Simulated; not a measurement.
```xyz
13
charge 0, multiplicity 1
Si    0.0368    0.9350    1.1768
C    -0.7398   -0.7434    1.2191
H     1.4849    0.8686    1.5256
H    -0.6064    1.8762    2.1402
O    -0.1481    1.5260   -0.3664
H     0.0023   -1.3975   -2.7091
N     0.6394   -1.0753   -1.9914
H    -0.5864   -1.2108    2.1952
H    -1.8144   -0.6814    1.0329
H    -0.2862   -1.3723    0.4477
H     0.0691    2.4489   -0.5027
H     0.3846   -0.1188   -1.7657
H     1.5643   -1.0552   -2.4023
```

Describe the molecule in this file.

The species is CH₉NOSi. Judged by distances it falls into 2 fragments: CH6OSi, NH3. This geometry has C1 symmetry. Coordination: 1 Si tetrahedral; 1 C tetrahedral; 1 O bent; 1 N trigonal pyramidal.

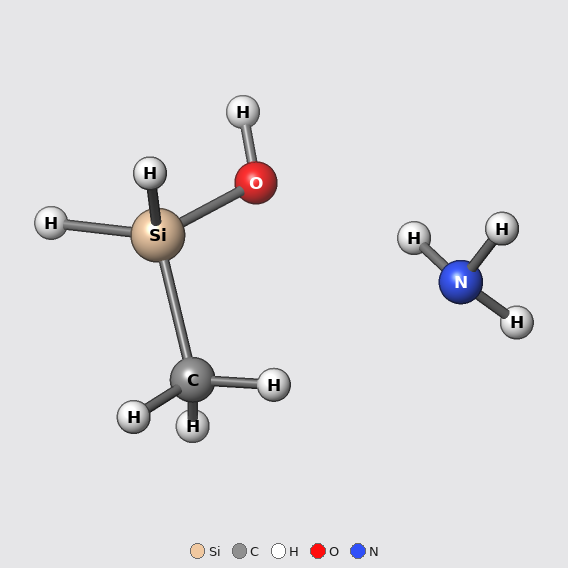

Simulated data, not a measurement (program: the program).

The PBE-D4/STO-3G run behind this (13 atoms in its input) took 1.1 s of wall time on 4 threads of Intel Xeon at 2.5 GHz. The host was shared, so the time is rough. The program was a development build.
